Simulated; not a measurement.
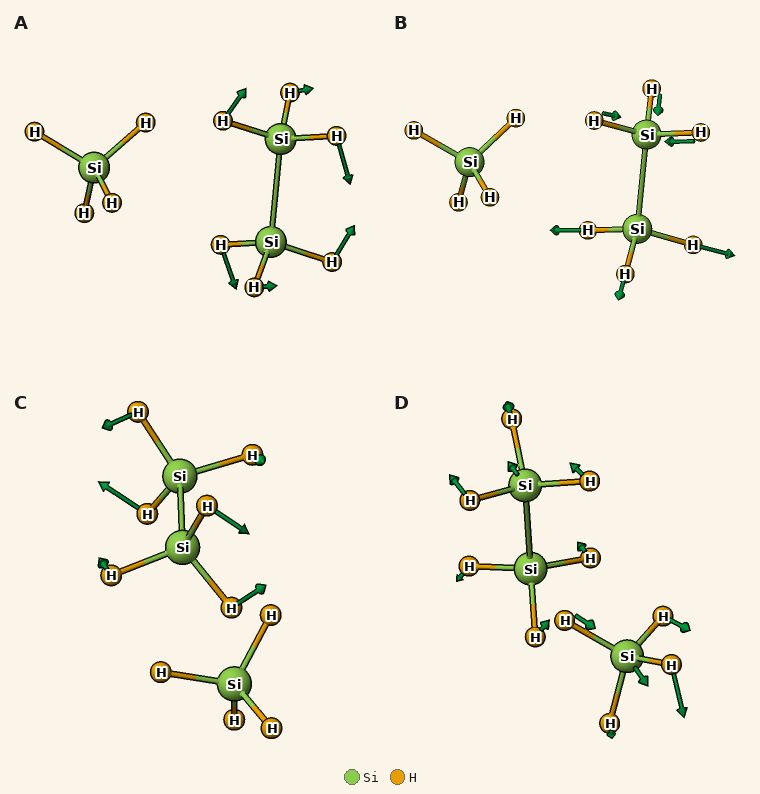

4 normal modes of one molecule or complex, as arrows. Harmonic vibrations computed with RKS PBE0-D4/def2-TZVP at a stationary point of the same level.

### Match the panels to the wavenumbers 46 cm⁻¹, 376 cm⁻¹, 935 cm⁻¹, 2210 cm⁻¹.

A: 376 cm⁻¹, H–Si–Si bending
B: 2210 cm⁻¹, out-of-phase stretching of 6 Si–H bonds
C: 935 cm⁻¹, H–Si–H bending
D: 46 cm⁻¹

The PBE0-D4/def2-TZVP vibrational analysis behind this (13 atoms in its input) took 2.1 min of wall time on 4 threads of Arm Neoverse V1. The host was shared, so the time is rough. The program was a development build.
